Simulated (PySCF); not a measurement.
# Run report: CH3F7P2Pd, geometry relaxation (part 2 of 2)

The same run, continued: CH3F7P2Pd (trans-PdMe(PF3)2F); PBE0-D3(BJ)/def2-SVP geometry optimisation, gas phase (PySCF 2.14.0). 

Geometry of the input (Å):
```
Pd -0.2425  -0.0655  0.0683
C  1.6761  -0.2292  -0.3577
H  2.0859  -0.9259  0.3257
H  2.2953  0.7570  -0.2873
H  1.7902  -0.6253  -1.3997
P  -0.5845  2.1885  0.2348
F  -1.0359  2.7945  1.5907
F  -1.4649  2.9519  -0.7683
F  0.6065  3.2843  0.1378
F  -2.2346  0.8685  0.5128
P  -0.6295  -2.1638  0.0167
F  -1.8149  -2.8000  -0.7364
F  -0.8847  -2.9362  1.3023
F  0.4181  -3.1426  -0.5964
```

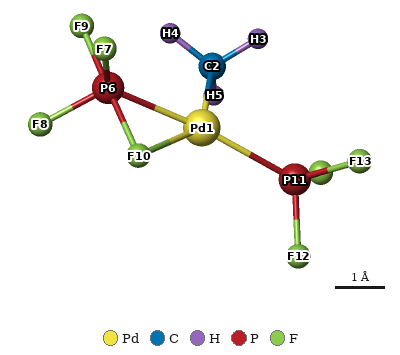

Figure 1. The geometry at step 17 of the log (ball-and-stick view, seen at a tilt; atoms are numbered from 1 in the order of the input).

Trajectory as extended XYZ, continued
```
14
Properties=species:S:1:pos:R:3:forces:R:3 step=12 energy=-42119.56189
Pd   -0.4436   -0.1011    0.0877   -0.0753   0.1168  -0.0183
C     1.5327   -0.1269   -0.3338   -0.0376  -0.0223   0.0028
H     2.0432   -0.7890    0.3803    0.0057  -0.0051   0.0162
H     1.8937    0.9022   -0.2409    0.0179   0.0120  -0.0093
H     1.6543   -0.5025   -1.3601    0.0026   0.0040  -0.0051
P    -0.6844    2.1255    0.4106    0.0334   0.0127   0.0271
F    -0.9070    2.7730    1.8383   -0.0252  -0.0110  -0.0327
F    -1.3969    3.1019   -0.6113    0.0136  -0.0045   0.0226
F     0.7446    2.8777    0.2255   -0.0272  -0.0113   0.0017
F    -2.2224    1.2906    0.6012    0.0674  -0.0481   0.0138
P    -0.5441   -2.3335   -0.1755    0.0520  -0.0237   0.0053
F    -1.7410   -2.9748   -0.9776   -0.0416   0.0088  -0.0226
F    -0.5987   -3.2377    1.1169    0.0084  -0.0087   0.0070
F     0.6502   -3.0492   -0.9181    0.0058  -0.0197  -0.0085
14
Properties=species:S:1:pos:R:3:forces:R:3 step=13 energy=-42119.56336
Pd   -0.4376   -0.0987    0.0848   -0.0613   0.1177  -0.0302
C     1.5393   -0.1298   -0.3412   -0.0643  -0.0057   0.0205
H     2.0494   -0.7942    0.3714    0.0038  -0.0005   0.0116
H     1.9008    0.8989   -0.2452    0.0214   0.0167  -0.0092
H     1.6595   -0.5027   -1.3683    0.0054   0.0041  -0.0088
P    -0.6870    2.1235    0.4365    0.0368   0.0077   0.0220
F    -0.9132    2.7444    1.8754   -0.0254  -0.0024  -0.0361
F    -1.4107    3.1107   -0.5673    0.0062  -0.0151   0.0269
F     0.7338    2.8911    0.2595   -0.0063  -0.0218   0.0061
F    -2.2196    1.2703    0.6167    0.0694  -0.0440   0.0101
P    -0.5416   -2.3254   -0.2025    0.0418  -0.0160   0.0258
F    -1.7479   -2.9558   -0.9985   -0.0469   0.0028  -0.0242
F    -0.5879   -3.2382    1.0844    0.0114  -0.0153  -0.0060
F     0.6433   -3.0379   -0.9625    0.0080  -0.0283  -0.0086
14
Properties=species:S:1:pos:R:3:forces:R:3 step=14 energy=-42119.56602
Pd   -0.4289   -0.0926    0.0820    0.0117   0.0437  -0.0469
C     1.5472   -0.1305   -0.3482   -0.0661   0.0059   0.0324
H     2.0567   -0.8012    0.3595    0.0005   0.0040  -0.0012
H     1.9129    0.8964   -0.2445    0.0201   0.0103  -0.0081
H     1.6672   -0.4941   -1.3786    0.0073  -0.0034  -0.0088
P    -0.6812    2.1200    0.4649    0.0080  -0.0029   0.0135
F    -0.9188    2.7188    1.9099   -0.0084   0.0131  -0.0038
F    -1.4206    3.1132   -0.5204    0.0019  -0.0253   0.0181
F     0.7302    2.9020    0.2972    0.0202  -0.0031   0.0074
F    -2.2057    1.2377    0.6385    0.0198  -0.0081   0.0009
P    -0.5437   -2.3161   -0.2319    0.0000   0.0070   0.0418
F    -1.7705   -2.9190   -1.0185   -0.0315  -0.0071  -0.0129
F    -0.5850   -3.2403    1.0474    0.0066  -0.0164  -0.0188
F     0.6207   -3.0381   -1.0140    0.0100  -0.0177  -0.0136
14
Properties=species:S:1:pos:R:3:forces:R:3 step=15 energy=-42119.56720
Pd   -0.4236   -0.0906    0.0755    0.0535   0.0124  -0.0602
C     1.5500   -0.1213   -0.3629   -0.0474   0.0129   0.0314
H     2.0612   -0.7976    0.3388    0.0009   0.0009  -0.0074
H     1.9157    0.9051   -0.2477    0.0127  -0.0067  -0.0082
H     1.6728   -0.4729   -1.3971    0.0063  -0.0083  -0.0055
P    -0.6703    2.1032    0.5459   -0.0024  -0.0062   0.0167
F    -0.9074    2.6410    2.0140    0.0076   0.0294   0.0077
F    -1.4229    3.1319   -0.3908   -0.0046  -0.0231   0.0003
F     0.7358    2.8969    0.4020    0.0264   0.0045   0.0157
F    -2.1907    1.2000    0.6920   -0.0235   0.0198  -0.0004
P    -0.5522   -2.3005   -0.3166   -0.0177  -0.0067   0.0450
F    -1.8107   -2.8685   -1.0795   -0.0206  -0.0094  -0.0045
F    -0.5554   -3.2664    0.9323   -0.0035  -0.0157  -0.0197
F     0.5785   -3.0039   -1.1628    0.0122  -0.0037  -0.0109
14
Properties=species:S:1:pos:R:3:forces:R:3 step=16 energy=-42119.56780
Pd   -0.4235   -0.0872    0.0755    0.0506  -0.0128  -0.0461
C     1.5469   -0.1250   -0.3668   -0.0051   0.0077   0.0128
H     2.0559   -0.8059    0.3324   -0.0008   0.0023  -0.0080
H     1.9219    0.8982   -0.2509   -0.0009  -0.0071  -0.0018
H     1.6680   -0.4751   -1.4020    0.0014  -0.0085   0.0006
P    -0.6569    2.1015    0.5746    0.0004  -0.0101   0.0177
F    -0.8941    2.6302    2.0458    0.0117   0.0196   0.0140
F    -1.4053    3.1407   -0.3531   -0.0056  -0.0116  -0.0131
F     0.7534    2.8892    0.4398    0.0203   0.0039   0.0100
F    -2.1807    1.2023    0.7133   -0.0367   0.0241   0.0008
P    -0.5647   -2.2948   -0.3434   -0.0315  -0.0174   0.0250
F    -1.8370   -2.8457   -1.0975    0.0058  -0.0025   0.0066
F    -0.5551   -3.2808    0.8900   -0.0075  -0.0012  -0.0161
F     0.5519   -2.9915   -1.2143   -0.0021   0.0133  -0.0024
14
Properties=species:S:1:pos:R:3:forces:R:3 step=17 energy=-42119.56868
Pd   -0.4275   -0.0843    0.0773    0.0037  -0.0196  -0.0064
C     1.5388   -0.1339   -0.3701    0.0414  -0.0037  -0.0177
H     2.0448   -0.8182    0.3278   -0.0029   0.0000   0.0011
H     1.9257    0.8853   -0.2579   -0.0132  -0.0040   0.0057
H     1.6558   -0.4874   -1.4050   -0.0068  -0.0044   0.0068
P    -0.6313    2.1008    0.6071   -0.0001  -0.0111   0.0191
F    -0.8620    2.6281    2.0804    0.0120   0.0026   0.0054
F    -1.3608    3.1551   -0.3182   -0.0021   0.0097  -0.0198
F     0.7927    2.8667    0.4819    0.0015   0.0000  -0.0004
F    -2.1684    1.2286    0.7400   -0.0132   0.0082  -0.0022
P    -0.5920   -2.2892   -0.3711   -0.0234  -0.0165  -0.0107
F    -1.8778   -2.8221   -1.1166    0.0235   0.0094   0.0140
F    -0.5673   -3.3019    0.8400   -0.0060   0.0132  -0.0040
F     0.5101   -2.9715   -1.2724   -0.0144   0.0161   0.0092
14
Properties=species:S:1:pos:R:3:forces:R:3 step=18 energy=-42119.56886
Pd   -0.4272   -0.0815    0.0795   -0.0135  -0.0270   0.0136
C     1.5381   -0.1453   -0.3695    0.0426  -0.0053  -0.0203
H     2.0408   -0.8309    0.3293   -0.0035  -0.0014   0.0039
H     1.9319    0.8716   -0.2611   -0.0123  -0.0038   0.0047
H     1.6506   -0.5029   -1.4035   -0.0072  -0.0030   0.0059
P    -0.6154    2.1069    0.6009   -0.0020  -0.0052   0.0045
F    -0.8449    2.6496    2.0688    0.0091  -0.0060   0.0013
F    -1.3341    3.1576   -0.3371    0.0011   0.0169  -0.0123
F     0.8151    2.8608    0.4732   -0.0004  -0.0003  -0.0037
F    -2.1593    1.2491    0.7379   -0.0050   0.0014   0.0009
P    -0.6102   -2.2880   -0.3603   -0.0099   0.0023  -0.0202
F    -1.8993   -2.8123   -1.1057    0.0191   0.0071   0.0107
F    -0.5935   -3.3002    0.8511   -0.0061   0.0136   0.0071
F     0.4878   -2.9784   -1.2602   -0.0119   0.0107   0.0036
14
Properties=species:S:1:pos:R:3:forces:R:3 step=19 energy=-42119.56888
Pd   -0.4275   -0.0764    0.0822   -0.0304  -0.0243   0.0325
C     1.5373   -0.1689   -0.3694    0.0130  -0.0056  -0.0095
H     2.0325   -0.8562    0.3330   -0.0024  -0.0029   0.0053
H     1.9418    0.8442   -0.2674   -0.0011   0.0002  -0.0010
H     1.6410   -0.5350   -1.4011   -0.0017  -0.0001   0.0012
P    -0.5874    2.1188    0.5833   -0.0006   0.0093  -0.0151
F    -0.8098    2.6849    2.0435   -0.0011  -0.0120  -0.0017
F    -1.2886    3.1656   -0.3730    0.0049   0.0132   0.0094
F     0.8542    2.8507    0.4489   -0.0012   0.0002  -0.0113
F    -2.1434    1.2869    0.7300    0.0127  -0.0056  -0.0003
P    -0.6421   -2.2834   -0.3369    0.0130   0.0346  -0.0226
F    -1.9347   -2.7970   -1.0821   -0.0042  -0.0019  -0.0024
F    -0.6427   -3.2865    0.8816    0.0010   0.0033   0.0166
F     0.4500   -2.9918   -1.2295   -0.0020  -0.0082  -0.0009
14
Properties=species:S:1:pos:R:3:forces:R:3 step=20 energy=-42119.56903
Pd   -0.4279   -0.0744    0.0820   -0.0222  -0.0131   0.0258
C     1.5371   -0.1780   -0.3705   -0.0051  -0.0028   0.0014
H     2.0287   -0.8661    0.3337   -0.0010  -0.0018   0.0026
H     1.9452    0.8338   -0.2702    0.0029   0.0001  -0.0038
H     1.6382   -0.5468   -1.4013    0.0017   0.0002  -0.0013
P    -0.5784    2.1230    0.5778    0.0021   0.0110  -0.0212
F    -0.7954    2.6904    2.0383   -0.0029  -0.0096  -0.0039
F    -1.2775    3.1723   -0.3776    0.0046   0.0065   0.0142
F     0.8656    2.8492    0.4385   -0.0007  -0.0006  -0.0073
F    -2.1377    1.2971    0.7272    0.0130  -0.0042   0.0017
P    -0.6518   -2.2798   -0.3313    0.0155   0.0318  -0.0141
F    -1.9458   -2.7914   -1.0749   -0.0117  -0.0050  -0.0061
F    -0.6572   -3.2769    0.8920    0.0023  -0.0016   0.0138
F     0.4376   -2.9963   -1.2205    0.0016  -0.0109  -0.0019
14
Properties=species:S:1:pos:R:3:forces:R:3 step=21 energy=-42119.56915
Pd   -0.4292   -0.0739    0.0816   -0.0135  -0.0091   0.0161
C     1.5359   -0.1796   -0.3708   -0.0072  -0.0012   0.0035
H     2.0264   -0.8680    0.3339    0.0004   0.0001   0.0008
H     1.9450    0.8318   -0.2709    0.0028   0.0013  -0.0026
H     1.6369   -0.5490   -1.4015    0.0030   0.0001  -0.0011
P    -0.5791    2.1238    0.5772    0.0074   0.0088  -0.0167
F    -0.7953    2.6882    2.0389    0.0014  -0.0045  -0.0014
F    -1.2779    3.1762   -0.3750   -0.0023  -0.0004   0.0121
F     0.8652    2.8494    0.4377    0.0010  -0.0007  -0.0036
F    -2.1384    1.2977    0.7263    0.0079  -0.0015  -0.0028
P    -0.6503   -2.2786   -0.3319    0.0056   0.0190  -0.0097
F    -1.9434   -2.7925   -1.0757   -0.0087  -0.0042  -0.0018
F    -0.6550   -3.2737    0.8933    0.0011  -0.0007   0.0064
F     0.4398   -2.9957   -1.2199    0.0011  -0.0070   0.0008
```

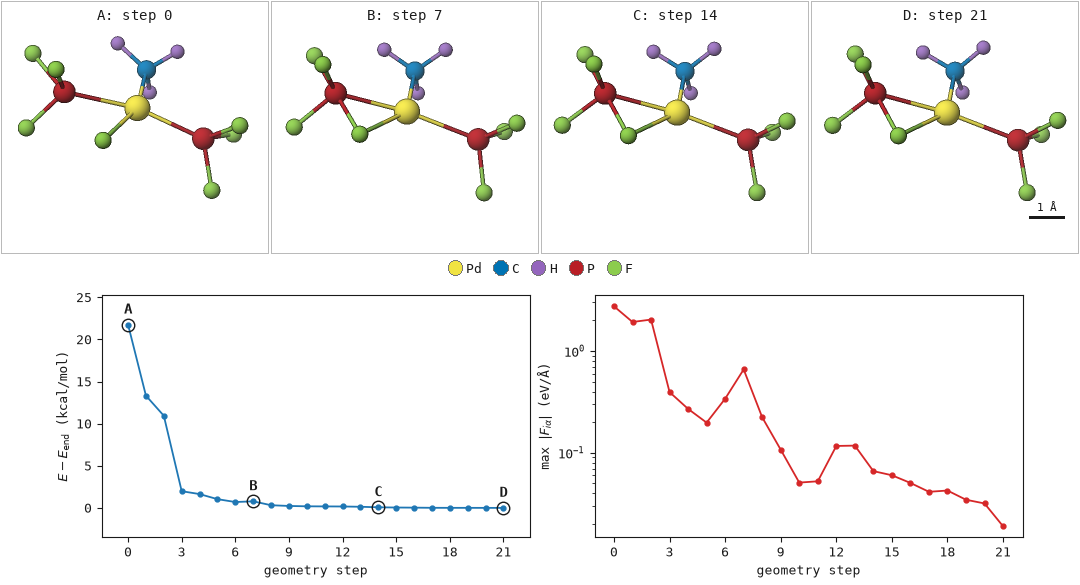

Figure 2. Frames of the relaxation (ball-and-stick view, seen at a tilt) above the curves, on which the letters mark them (steps are counted from 0).

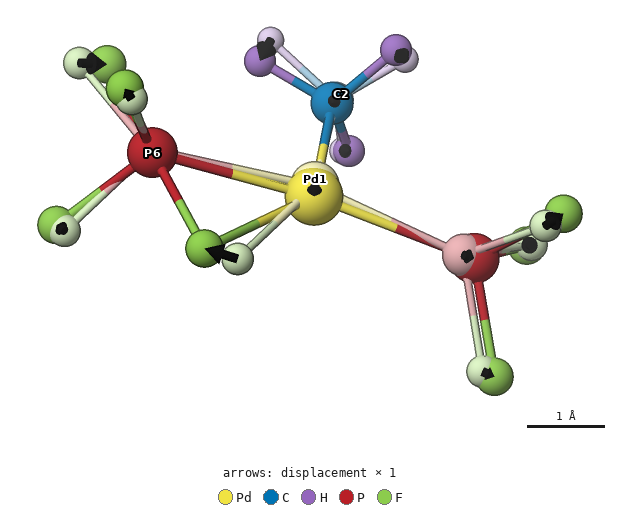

Figure 3. Start (faint) and end (solid) with the displacements as black arrows, at true length (ball-and-stick view, seen at a tilt). The two geometries are laid on each other by the best rigid fit. The energy falls by 21.8 kcal/mol in 21 geometry steps. Largest force component: 2.8 eV/Å at the start, 0.019 eV/Å at the end. The largest move after the best rigid fit is that of F10, 0.45 Å. By element the largest moves are F 0.45 Å, H 0.38 Å, Pd 0.19 Å, P 0.17 Å, C 0.15 Å. Among the contacts that change: P6–F10 2.131 → 1.771 Å, Pd1–P11 2.134 → 2.254 Å, C2–H4 1.167 → 1.096 Å, P11–F13 1.521 → 1.578 Å. Among the angles that change: F10–Pd1–P11 104.7° → 124.5°, C2–Pd1–F10 160.2° → 145.4°, Pd1–P6–F9 123.5° → 110.9°. (Atoms are counted from 1 in the order of the input.)

Timing: the PBE0-D3(BJ)/def2-SVP geometry optimisation behind this (14 atoms in its input) took 10 min of wall time on one thread of Arm Neoverse V1, with a peak memory of 1.1 GiB. The host was shared with other jobs.
